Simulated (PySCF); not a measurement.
# CH4F2OZn: interaction-energy calculation

The run: interaction-energy calculation of CH4F2OZn. Method and program: PW6B95-D3(BJ)/def2-SVPD interaction energy, counterpoise and uncorrected, gas phase (PySCF 2.14.0).

The run did not end well. The geometry comes from this level: PBE0-D3(BJ)/def2-SVP, rigid scan.

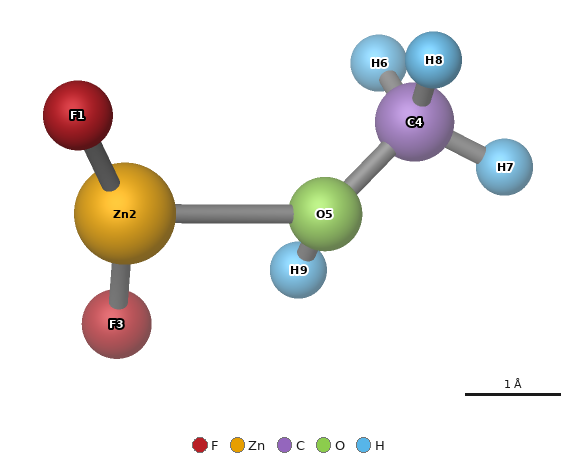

Fig. 1: The structure (ball-and-stick view, seen at a tilt; atoms are numbered from 1 in the order of the input). Sticks mark near contacts. Bond lengths as drawn: C–H 1.10 Å, C–O 1.41 Å, F–Zn 1.75 to 1.80 Å, H–O 0.98 Å and O–Zn 2.21 Å.

**What the run reported**

| quantity | value |
| --- | --- |
| outcome | not converged |
| total energy | −2095.671827 hartree |
| hardware | 1 CPU thread, shared host |
| wall time | 3 min |
| peak memory | 1.1 GiB |

**What went wrong**

The run did not converge. At least one of its steps failed, so the values that rest on that step are not results. Checks after the run noted: the SCF of a part in the cluster's basis did not converge.

**Input file**
```
{"job": {"kind": "inter", "xc": "PW6B95", "basis": "def2-SVPD", "disp": "d3bj"}, "charge": 0, "multiplicity": 1, "parts": [{"atoms": "0-2", "charge": 0, "multiplicity": 1}, {"atoms": "3-8", "charge": 0, "multiplicity": 1}]}
F     -1.230815     1.267453     0.326725
Zn     0.333110     0.545809     0.004016
F      1.580372    -0.665586    -0.457527
C      2.608696     2.992867    -0.462956
O      2.164749     1.779803     0.106388
H      2.551537     2.978386    -1.564312
H      3.643967     3.212352    -0.157945
H      1.958253     3.794224    -0.088835
H      2.653598     0.999859    -0.223418
```

The first line tells a small driver script what to run in PySCF; the rest is the geometry in Å.

Launched with:
```bash
OMP_NUM_THREADS=1 python <driver script> task.json out
```

**Output**
```
part 1, own basis, geometry of the cluster: E = -1979.8580696583 (as before)

part 2, own basis, geometry of the cluster
coarse grid: 20248 points
cycle   1  E = -115.7085315230  dE =  3.995e-02  |g| = 5.768e-01  |ddm| = 2.452e+00
cycle   2  E = -115.6162892872  dE =  9.224e-02  |g| = 9.045e-01  |ddm| = 9.714e-01
cycle   3  E = -115.7730726012  dE = -1.568e-01  |g| = 4.028e-02  |ddm| = 5.782e-01
cycle   4  E = -115.7733617187  dE = -2.891e-04  |g| = 1.357e-02  |ddm| = 4.664e-02
cycle   5  E = -115.7734027577  dE = -4.104e-05  |g| = 4.572e-03  |ddm| = 1.610e-02
cycle   6  E = -115.7734076735  dE = -4.916e-06  |g| = 2.902e-04  |ddm| = 4.613e-03
final grid: 43904 points
cycle   7  E = -115.7734238926  dE = -2.472e-08  |g| = 2.428e-04  |ddm| = 1.945e-03
cycle   8  E = -115.7734238843  dE =  8.311e-09  |g| = 3.301e-04  |ddm| = 4.080e-04
cycle   9  E = -115.7734239042  dE = -1.992e-08  |g| = 3.200e-05  |ddm| = 2.226e-04
cycle  10  E = -115.7734239044  dE = -2.165e-10  |g| = 2.544e-06  |ddm| = 3.090e-05
converged SCF energy = -115.7734239044

part 1, own basis, relaxed alone: E = -1979.8622231602 (as before)

part 2, own basis, relaxed alone: E = -115.7739601705 (as before)

cluster
final grid: 80152 points
cycle   1  E = -2095.6683240947  dE = -2.742e-02  |g| = 5.995e-02  |ddm| = 1.383e+00
cycle   2  E = -2095.6688598958  dE = -5.358e-04  |g| = 5.495e-02  |ddm| = 1.606e-01
cycle   3  E = -2095.6693045485  dE = -4.447e-04  |g| = 1.786e-02  |ddm| = 4.574e-02
cycle   4  E = -2095.6693569400  dE = -5.239e-05  |g| = 4.904e-03  |ddm| = 1.562e-02
cycle   5  E = -2095.6693610589  dE = -4.119e-06  |g| = 2.669e-03  |ddm| = 6.011e-03
cycle   6  E = -2095.6693622494  dE = -1.191e-06  |g| = 3.846e-04  |ddm| = 2.777e-03
cycle   7  E = -2095.6693622789  dE = -2.948e-08  |g| = 1.573e-04  |ddm| = 5.267e-04
cycle   8  E = -2095.6693622841  dE = -5.154e-09  |g| = 3.723e-05  |ddm| = 1.589e-04
cycle   9  E = -2095.6693622842  dE = -1.523e-10  |g| = 2.270e-05  |ddm| = 5.382e-05
converged SCF energy = -2095.6693622842

part 1 in the basis of the cluster
final grid: 80152 points
cycle   1  E = -1979.8627404938  dE = -4.668e-03  |g| = 1.478e-02  |ddm| = 1.063e+00
cycle   2  E = -1979.8627407359  dE = -2.420e-07  |g| = 1.771e-02  |ddm| = 5.939e-02
cycle   3  E = -1979.8627756354  dE = -3.490e-05  |g| = 4.493e-03  |ddm| = 1.554e-02
cycle   4  E = -1979.8627750135  dE =  6.218e-07  |g| = 1.855e-03  |ddm| = 2.238e-02
cycle   5  E = -1979.8627758189  dE = -8.054e-07  |g| = 9.269e-04  |ddm| = 9.372e-03
cycle   6  E = -1979.8627759996  dE = -1.807e-07  |g| = 8.859e-04  |ddm| = 4.169e-03
cycle   7  E = -1979.8627761602  dE = -1.606e-07  |g| = 2.645e-03  |ddm| = 1.000e-03
cycle   8  E = -1979.8627760894  dE =  7.079e-08  |g| = 2.347e-03  |ddm| = 5.048e-04
cycle   9  E = -1979.8627760970  dE = -7.649e-09  |g| = 7.085e-04  |ddm| = 1.798e-03
cycle  10  E = -1979.8627761172  dE = -2.017e-08  |g| = 8.002e-04  |ddm| = 7.553e-04
cycle  11  E = -1979.8627761359  dE = -1.872e-08  |g| = 6.964e-04  |ddm| = 8.540e-04
...
cycle 153  E = -1979.8627761843  dE =  1.037e-07  |g| = 1.369e-03  |ddm| = 1.197e-03
cycle 154  E = -1979.8627761751  dE =  9.216e-09  |g| = 8.687e-04  |ddm| = 2.597e-03
cycle 155  E = -1979.8627762534  dE = -7.825e-08  |g| = 3.376e-03  |ddm| = 1.973e-03
cycle 156  E = -1979.8627761731  dE =  8.023e-08  |g| = 6.211e-04  |ddm| = 1.286e-03
cycle 157  E = -1979.8627761857  dE = -1.263e-08  |g| = 5.620e-04  |ddm| = 1.260e-03
cycle 158  E = -1979.8627761900  dE = -4.286e-09  |g| = 6.149e-04  |ddm| = 5.050e-04
cycle 159  E = -1979.8627761915  dE = -1.484e-09  |g| = 5.930e-04  |ddm| = 3.366e-04
cycle 160  E = -1979.8627761908  dE =  6.826e-10  |g| = 5.673e-04  |ddm| = 1.181e-04
not converged; second-order solver
second-order solver failed: KeyError
SCF not converged, last energy = -1979.8627761908

part 2 in the basis of the cluster
final grid: 80152 points
cycle   1  E = -115.7741898499  dE = -7.677e-04  |g| = 2.226e-03  |ddm| = 5.151e-01
cycle   2  E = -115.7741917598  dE = -1.910e-06  |g| = 8.745e-04  |ddm| = 2.394e-02
cycle   3  E = -115.7741918535  dE = -9.366e-08  |g| = 5.954e-04  |ddm| = 1.796e-03
cycle   4  E = -115.7741919276  dE = -7.408e-08  |g| = 1.360e-04  |ddm| = 5.955e-04
cycle   5  E = -115.7741919307  dE = -3.156e-09  |g| = 3.790e-05  |ddm| = 1.186e-04
cycle   6  E = -115.7741919311  dE = -3.176e-10  |g| = 3.048e-06  |ddm| = 3.426e-05
converged SCF energy = -115.7741919311
```

Hardware used: one thread of Intel Xeon Platinum 8259CL. The machine was shared with other jobs.
